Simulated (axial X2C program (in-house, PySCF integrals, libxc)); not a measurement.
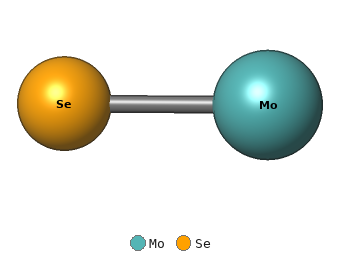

**Figure 1.** The molecule at the reference distance of 2.296 Å.

## Run report: MoSe, relativistic diatomic calculation

System: MoSe, single determinant with M_S = 2 and |Λ| = 1.
Method: HF, spin-free X2C-1e, Mo dyall-cv3z, Se dyall-cv3z (cores contracted) (axial X2C program (in-house, PySCF integrals, libxc)).

Key numbers:

| quantity | value |
| --- | --- |
| outcome | converged |
| largest ⟨S²⟩ along the curve | 6.96 |
| hardware | 1 thread of Arm Neoverse V1, 24 GiB of memory available, shared host |
| wall time | 7.6 s |
| peak memory | 0.85 GiB |

Notes:

Hartree–Fock lacks correlation, so it usually binds too weakly. ⟨S²⟩ reaches 6.96 where a pure state of this multiplicity has 6.00, so the determinant is spin-contaminated. Limits: 5 of the 10 points asked for were kept.

Input file:
```
{"zs": [42, 34], "q": 0, "bas": ["dyall-cv3z", "dyall-cv3z"], "levels": ["PBE0", "HF", "TPSSh"], "cc": true, "r0": 2.28, "thr": -1.0, "nmax": 90, "npts": 10, "nst": 2, "ntry": 6}
```

The line is the task of a batch: nuclear charges, charge, bases, the levels to run, a first guess of the distance and further settings. This report covers HF without spin-orbit coupling. The log is that of the reference distance 2.296 Å.

The run was one of a batch that the task file lists, launched with:
```bash
python <driver script> task.json out
```

Log:
```
spin-free X2C-1e  HF
basis functions 256  fitting functions 1271  grid points 5798
iter        total energy     max residual
   1      -6474.361554025     3.89e-01
   2      -6474.400520123     2.10e-02
   3      -6474.406577150     7.67e-02
   4      -6474.411291365     3.17e-02
   5      -6474.415046967     2.07e-02
   6      -6474.415999191     1.90e-02
   7      -6474.416642325     1.72e-03
   8      -6474.416722232     1.90e-03
   9      -6474.416790524     1.79e-03
  10      -6474.416803040     4.68e-04
  11      -6474.416808190     3.77e-04
  12      -6474.416809997     2.81e-04
  13      -6474.416810632     5.74e-05
  14      -6474.416810782     4.49e-05
  15      -6474.416810808     2.19e-05
  16      -6474.416810812     4.29e-06
  17      -6474.416810812     2.19e-06
converged
one-electron -9622.96695825  Coulomb 3029.11863603  exact exchange -209.69090025  xc functional 0.00000000  nuclear repulsion 329.12241167
correlated 12  virtual 308  natural virtual 90  E(MP2) -0.247335426  MP2 remainder -0.011307605
iter   CCSD correlation   residual
   1     -0.249360431   1.22e-01
   2     -0.256234251   6.70e-02
   3     -0.260459305   4.50e-02
   4     -0.263094642   2.99e-02
   5     -0.264230485   1.36e-02
   6     -0.264503200   5.83e-03
   7     -0.264572490   2.21e-03
   8     -0.264558574   8.86e-04
   9     -0.264555766   3.96e-04
  10     -0.264558808   1.76e-04
  11     -0.264558760   7.38e-05
  12     -0.264559568   3.22e-05
  13     -0.264559253   1.65e-05
  14     -0.264559587   8.70e-06
  15     -0.264559765   3.64e-06
  16     -0.264559895   1.94e-06
  17     -0.264559947   8.61e-07
  18     -0.264559961   3.86e-07
(T) -0.013726364869731689  T1 0.0782  D1 0.2222  max T2 0.076
```

The points of the curve:

| R (Å) | E (hartree) | dipole (D; origin at the first atom, positive when the second is positive) | highest filled (eV) | lowest empty (eV) |
| --- | --- | --- | --- | --- |
| 2.158 | −6474.395622 | −4.55 | −7.23 | −0.33 |
| 2.227 | −6474.408071 | −4.70 | −7.30 | −0.31 |
| 2.296 | −6474.416811 | −4.88 | −7.36 | −0.27 |
| 2.376 | −6474.423306 | −5.12 | −7.41 | −0.20 |
| 2.457 | −6474.426700 | −5.39 | −7.44 | −0.23 |

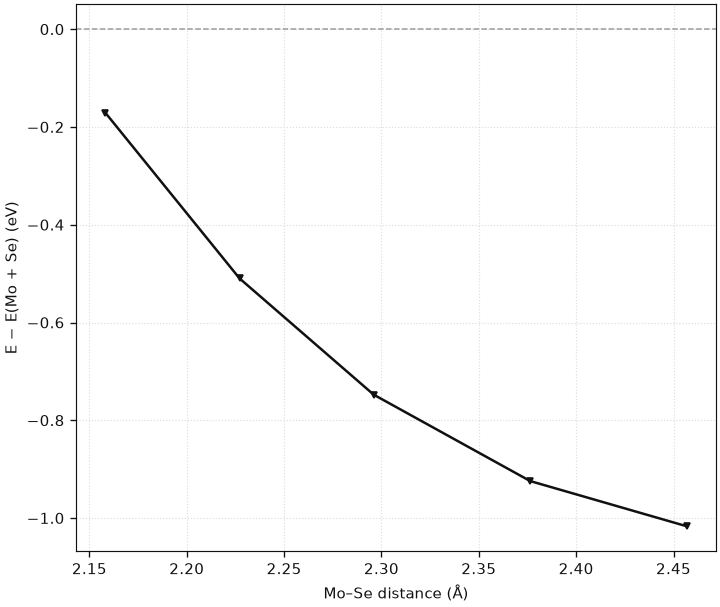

**Figure 2.** Energy at 5 bond lengths, for one set of occupations held fixed; the line joins the points. The lowest point is at 2.46 Å, the end of the range, so no minimum is bracketed. The lowest point lies 1.02 eV below Mo + Se.

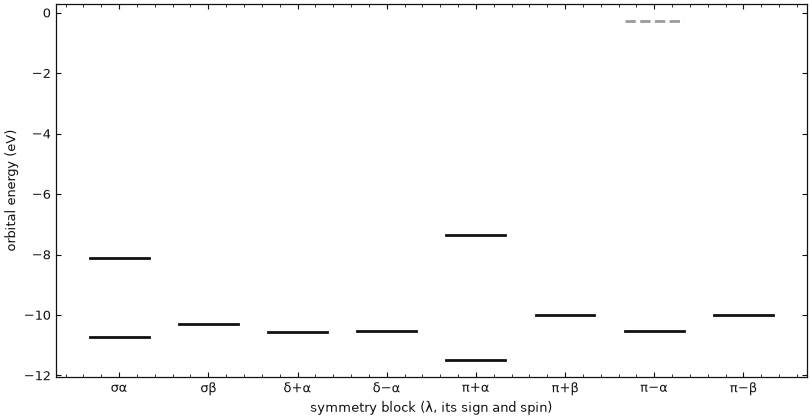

**Figure 3.** Orbital energies near the frontier at 2.30 Å, filled (solid) and empty (dashed); a label such as π−α means λ = −1 and α spin. The highest filled orbital (π+α; 60 % Se p, 18 % Mo d) lies at −7.36 eV, the lowest empty one (π−α; 61 % Mo p, 33 % Se p) at −0.27 eV.
